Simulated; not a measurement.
# Run report: BaGe, single-point calculation

System: BaGe (4 atoms in the cell).
Method: DFT PBE, scalar-relativistic, plane waves, PAW, no spin polarisation.

It belongs to a series of runs on one base structure; here: states of the whole zone by energy, transport at constant relaxation time. Figures and captions count atoms from 1; the log counts them from 0 in places.

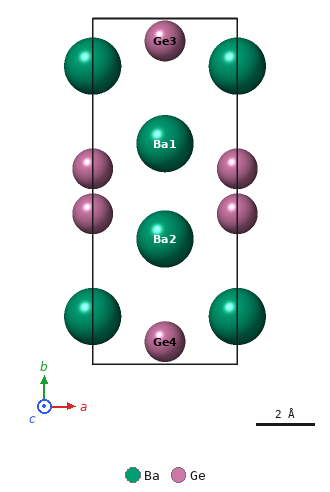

Fig. 1: The input geometry (spheres-only view of the cell 2 times as large as that of the calculation, set on its symmetry axes, along the c axis; atoms are numbered from 1 in the order of the input). An atom can appear more than once, as a periodic image.

**Results in brief**

| quantity | value |
| --- | --- |
| outcome | converged |
| space group (tolerance 0.01 Å) | Cmcm (63) |
| electrons treated | 48 |
| free energy | −20491.5089 eV |
| Fermi energy | 9.077 eV |
| gap on the k-point mesh | none (metallic) |
| pressure | 1.07 GPa |
| largest force (length of the vector) | 0.018 eV/Å |
| hardware | 4 threads of Intel Xeon @ 2.50GHz (Skylake/Cascade Lake), 32 GiB of memory available, shared host |
| wall time | 2.4 min (CPU time 9.5 min) |
| peak memory | 1.2 GiB |

**Input**
```yaml
crystal:
  lattice:
    - [2.5145385054, -6.0096943716, 0.0]
    - [2.5145385054, 6.0096943716, 0.0]
    - [0.0, 0.0, 4.2950293851]
  atoms:
    - { symbol: Ba, position: [0.8621198728, 0.1378801272, 0.25] }
    - { symbol: Ba, position: [0.1378801272, 0.8621198728, 0.75] }
    - { symbol: Ge, position: [0.5650381381, 0.4349618619, 0.25] }
    - { symbol: Ge, position: [0.4349618619, 0.5650381381, 0.75] }
basis:
  ecutwfc: 420
  ecutrho_ratio: 4
kpoints:
  mp_grid: { grid: [8, 8, 8] }
hamiltonian:
  xc: pbe
scf:
  occupations: { method: gaussian, width: 0.05 }
output:
  forces: true
  stress: true
  eigenvalues: true
  states_by_energy: { minimum_broadening: 0.05 }
```

Launch command:
```bash
dft run input.yaml --threads 4 --pin off --max-ram 9216MiB --backend cpu --events-out ev --progress --plain --runs-dir out
```

**What the program printed**
```
Engine: dft, x86_64-unknown-linux-gnu
Pseudopotentials: kind: paw
Pseudopotential: Ba, paw, valence charge 10, recommended cutoff 420 eV (normal), Ba.paw
Pseudopotential: Ge, paw, valence charge 14, recommended cutoff 420 eV (normal), Ge.paw
Functional definition: PBE
  parameter kappa = 0.804
  parameter beta = 0.06672455060314922
  exchange = pbe_x(kappa = kappa, mu = beta*pi^2/3)
  correlation = pbe_c(beta = beta)
Crystal: 4 atoms, lattice volume = 129.810 Å³
Basis set: ecut = 420 eV, 2515 PW (Γ), exchange–correlation on 90×90×60 points (8 copies of the dense FFT grid, shifted against one another)
Bands: 29, of which v1, the nominal top of the filled ones, is band 24 counted from 1 (23 counted from 0)
Symmetry: 8 space group operations
Space group: Cmcm (ITA 63), of the structure as read, at distance tolerance 5.1e-5 Å
k-points: 105 of 512
Non-local potential: Ba, projectors of the file, l = 0: 3, l = 1: 2, l = 2: 2, l = 3: 2
Non-local potential: Ge, projectors of the file, l = 0: 2, l = 1: 2, l = 2: 3, l = 3: 1
PAW form: soft (Blöchl's): semilocal exchange-correlation on the pseudo side does not see the compensation charge
PAW one-centre angular grid: Ba, 194 points (default); XC on 64 Gauss nodes
PAW one-centre angular grid: Ge, 590 points (default); XC on 64 Gauss nodes
Initial density: superposition of atomic densities (neutral atoms: chi_scale 0, normalization atom), corrected by the library's trained network
Initial wavefunctions: pseudopotential atomic-orbital guess
Functional: x = pbe(κ = 0.804, μ = 0.2195149727645171), c = pbe(β = 0.06672455060314922)
SCF iter   1: F=—  HF=-20491.509525 eV  |F-HF|=—  |Δ(HF+E_count)|=         —  Δρ=1.48e-3  dr2=4.40e-3  ethr=1.77e-3  ⟨swp⟩=8.1  Hψ=14839  notcnv=0
preconditioner: auto → Kerker (q_TF=auto, 2.311 Å⁻¹)  [metal: Δε(μ)=0.048 eV  Ē_g=10.245 eV  σ=0.050 eV  W_gap=0.46  n_scr=26 (ndim 8)  ℏωp=16.0 eV  f_vac=0.000  D(μ)=1.53/eV (n_scr^D=6)]
SCF iter   2: F=—  HF=-20491.509090 eV  |F-HF|=—  |Δ(HF+E_count)|=   4.35e-4  Δρ=1.05e-3  dr2=2.73e-3  ethr=9.16e-6  ⟨swp⟩=2.0  Hψ=5778  notcnv=0  defer=2
SCF iter   3: F=—  HF=-20491.509470 eV  |F-HF|=—  |Δ(HF+E_count)|=   3.81e-4  Δρ=5.81e-4  dr2=5.68e-4  ethr=5.68e-6  ⟨swp⟩=2.0  Hψ=5277  notcnv=0  defer=2
SCF iter   4: F=—  HF=-20491.509076 eV  |F-HF|=—  |Δ(HF+E_count)|=   3.94e-4  Δρ=3.02e-4  dr2=3.19e-4  ethr=1.18e-6  ⟨swp⟩=2.0  Hψ=4941  notcnv=0  defer=2
SCF iter   5: F=—  HF=-20491.508997 eV  |F-HF|=—  |Δ(HF+E_count)|=   7.94e-5  Δρ=1.37e-4  dr2=1.02e-4  ethr=6.64e-7  ⟨swp⟩=2.4  Hψ=5230  notcnv=0  defer=2
SCF iter   6: F=—  HF=-20491.508982 eV  |F-HF|=—  |Δ(HF+E_count)|=   1.52e-5  Δρ=5.01e-5  dr2=8.57e-6  ethr=2.12e-7  ⟨swp⟩=2.0  Hψ=3974  notcnv=0  defer=2
SCF iter   7: F=—  HF=-20491.508938 eV  |F-HF|=—  |Δ(HF+E_count)|=   4.41e-5  Δρ=1.75e-5  dr2=7.82e-7  ethr=1.79e-8  ⟨swp⟩=3.0  Hψ=5327  notcnv=0  defer=3
SCF iter   8: F=—  HF=-20491.508937 eV  |F-HF|=—  |Δ(HF+E_count)|=   2.40e-7  Δρ=6.53e-6  dr2=1.19e-7  ethr=1.63e-9  ⟨swp⟩=2.0  Hψ=5276  notcnv=0  defer=3
SCF iter   9: F=-20491.508937 eV  HF=-20491.508937 eV  |F-HF|=2.36e-8  |Δ(HF+E_count)|=   2.44e-8  Δρ=2.97e-6  dr2=1.86e-8  ethr=2.08e-10  ⟨swp⟩=7.7  Hψ=13873  notcnv=0
SCF 1 converged in 9 iterations: F = -20491.508937 eV  dr2 = 1.86e-8
  greatest PAW one-centre occupation: 0.998 electrons in one spin orbital (limit 2), on the Ge atom at site 3 (counted from 0), in its partial waves of l = 2
```

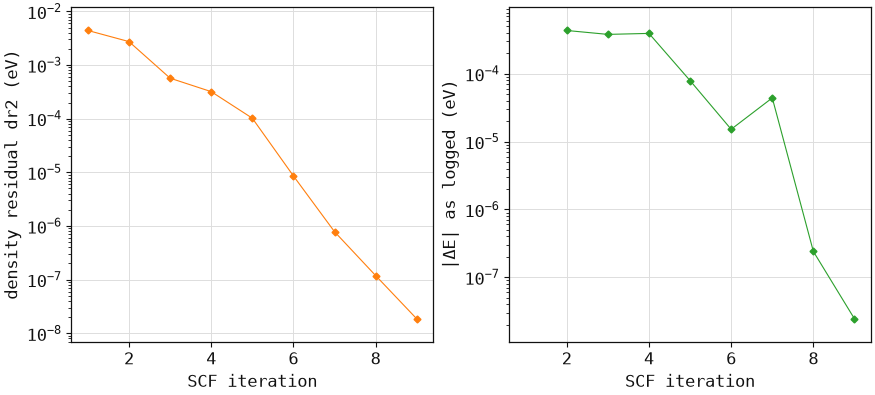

Fig. 2: Convergence of the self-consistent field: density residual dr2 and size of the energy change against the SCF iteration. The residual falls at every step.

```
NSCF: frozen V_eff on 8 k-points
SCF converged after 9 iterations
Free energy (F): -20491.508937 eV
Harris-Foulkes:  -20491.508937 eV  (|F-HF|=2.36e-8)
Internal energy: -20491.507106 eV  (E = F + TS)
E sigma→0 (E₀):  -20491.508022 eV
Entropy (-TS):   -0.001831 eV (-0.458 meV/atom)
Fermi energy:    9.077177 eV
--- Per-component energies (eV) ---
  E_band       = -361.232017
  E_kinetic    = 561.106422
  E_local      = -6130.639791  (includes V_loc(G=0)·N_el)
  E_nonlocal   = 948.812259
  E_hartree    = 2677.821448
  E_xc         = -488.423271
  E_vxc        = -402.055523  (∫ρ·V_xc dr)
  E_paw        = -14489.558559  (= ΣΔE_a)
  E_vpaw       = -694.088256  (= ΣTr[D̂ρ^β])
  E_aug_tail   = 0.000627  (compensation charges beyond the density's cutoff)
  E_ewald      = -3570.626242
  E_smearing   = -0.001831  (= −TS)
  E_closure    = 0.000000  (closes the sum)
  Σ components = -20491.508937   (vs F -20491.508937, Δ=0.00e0)
--- Forces (eV/Å), atoms counted from 1 ---
  atom   1  Ba     0.00000000    -0.00298503    -0.00000000
  atom   2  Ba     0.00000000     0.00298503     0.00000000
  atom   3  Ge     0.00000000     0.01828327     0.00000000
  atom   4  Ge     0.00000000    -0.01828327    -0.00000000
  max |Σ_I F_I| component: 0.00e0 eV/Å
--- Stress (GPa, compression-positive) ---
        1.149861       0.000000       0.000000
        0.000000       1.016843       0.000000
        0.000000       0.000000       1.042674
  P = ⅓ Tr σ = 1.0698 GPa (10.698 kbar)
--- Band table (eV; the first three rows and the last of 105) ---
  k-point 0: bands = ["-19.0913", "-18.9764", "-15.0380", "-14.9836", "-14.9476", "-14.9348", "-14.8885", "-14.8787", "-14.8770", "-14.8754", "-14.8637", "-14.8368", "-4.7810", "-4.3584", "-4.2699", "-4.2684", "-4.0046", "-3.9661", "-0.6611", "3.0573", "7.4044", "7.5273", "7.6642", "8.5248", "10.1272", "10.4313", "10.6274", "11.2954", "12.0822"]
  k-point 1: bands = ["-19.0835", "-18.9772", "-15.0381", "-14.9765", "-14.9545", "-14.9342", "-14.8940", "-14.8817", "-14.8729", "-14.8713", "-14.8633", "-14.8376", "-4.7482", "-4.3455", "-4.3248", "-4.2632", "-4.0528", "-4.0274", "-0.5179", "3.0083", "6.8763", "7.3708", "7.6771", "9.2271", "9.5769", "10.3016", "10.9933", "11.0091", "11.2855"]
  k-point 2: bands = ["-19.0625", "-18.9809", "-15.0354", "-14.9714", "-14.9590", "-14.9321", "-14.9035", "-14.8885", "-14.8674", "-14.8638", "-14.8622", "-14.8401", "-4.6581", "-4.4521", "-4.3126", "-4.2499", "-4.2486", "-4.0957", "-0.1181", "2.7170", "6.2208", "7.3107", "7.9531", "8.6955", "9.3178", "9.8422", "10.8562", "11.0878", "12.4180"]
  k-point 104: bands = ["-19.0091", "-19.0091", "-15.0117", "-15.0117", "-14.9215", "-14.9215", "-14.9172", "-14.9172", "-14.8616", "-14.8616", "-14.8495", "-14.8495", "-4.8425", "-4.8425", "-4.2501", "-4.2501", "-4.0690", "-4.0690", "1.3702", "1.3702", "6.4117", "6.4117", "7.9064", "7.9064", "9.9020", "9.9020", "10.8270", "10.8270", "11.0615"]
```
